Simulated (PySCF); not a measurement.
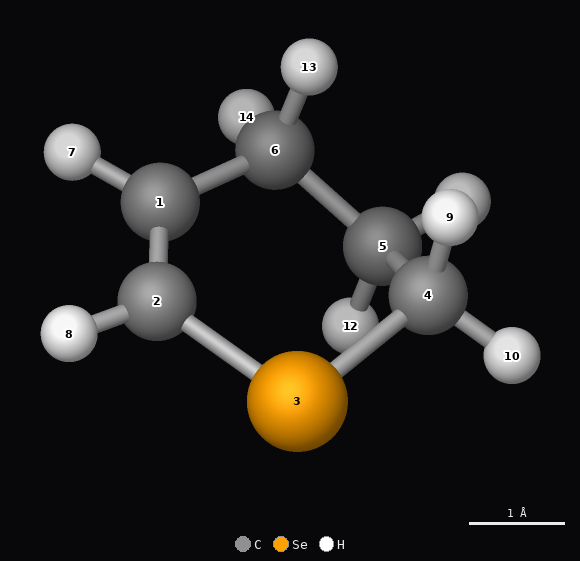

C$_{5}$H$_{8}$Se, before the relaxation. The picture is a ball-and-stick view, seen from a free direction.

The start comes from GFN2-xTB.

These are results of PBE0-D3(BJ)/def2-SVP geometry optimisation, gas phase (PySCF), not measurements.

```xyz
14

C     1.3527   -0.6604    0.0500
C     1.7026    0.4952   -0.4981
Se    0.5615    1.9645   -0.8419
C    -1.0236    1.2156    0.0525
C    -1.1350   -0.2755   -0.2046
C    -0.0240   -1.0636    0.4835
H     2.1249   -1.4024    0.2139
H     2.7217    0.6916   -0.7999
H    -0.9316    1.4293    1.1188
H    -1.8826    1.7564   -0.3466
H    -2.1027   -0.6250    0.1656
H    -1.1003   -0.4621   -1.2808
H    -0.1062   -0.9366    1.5685
H    -0.1589   -2.1280    0.2746
```

> What does the optimiser find from here?

After 6 geometry steps the energy has fallen by 0.035 eV. The largest move after the best rigid fit is that of H13, 0.075 Å. Largest moves by element: H 0.075 Å, C 0.024 Å, Se 0.008 Å. Some distances before and after: Se3–C4 1.968 → 1.954 Å, C2–H8 1.081 → 1.094 Å, C1–C2 1.326 → 1.339 Å, C1–H7 1.083 → 1.096 Å. Bond angles that change, for instance: H13–C6–H14 107.0° → 104.9°.

History of the run:

```tsv
step	E − E(0), eV
0	0.0000
1	-0.0280
2	-0.0298
3	-0.0330
4	-0.0339
5	-0.0346
6	-0.0348
```

Final geometry:

```xyz
14

C     1.3628   -0.6643    0.0559
C     1.7076    0.5072   -0.4928
Se    0.5661    1.9705   -0.8384
C    -1.0160    1.2268    0.0346
C    -1.1400   -0.2719   -0.1811
C    -0.0186   -1.0749    0.4693
H     2.1627   -1.3957    0.2164
H     2.7437    0.7022   -0.7837
H    -0.9655    1.4745    1.1057
H    -1.8692    1.7679   -0.3990
H    -2.1079   -0.6080    0.2269
H    -1.1642   -0.4804   -1.2634
H    -0.1048   -1.0117    1.5711
H    -0.1582   -2.1432    0.2341
```

After the run, drawn alike:

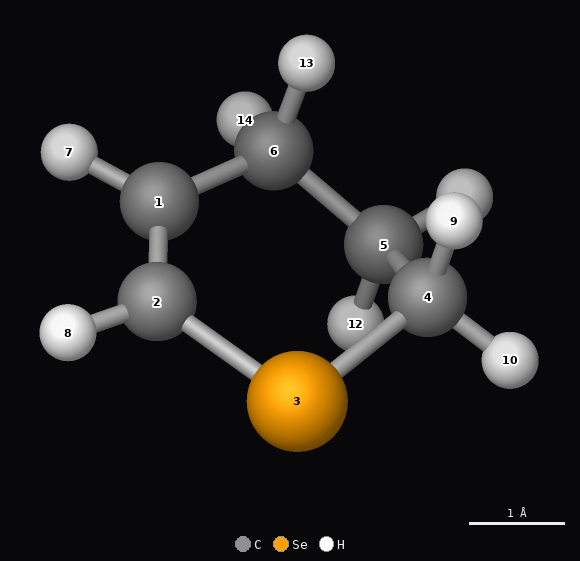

Time and hardware: the PBE0-D3(BJ)/def2-SVP geometry optimisation behind this (14 atoms in its input) took 61 s on one thread of Arm Neoverse V2, with a peak memory of 0.55 GiB. The host was shared with other jobs.
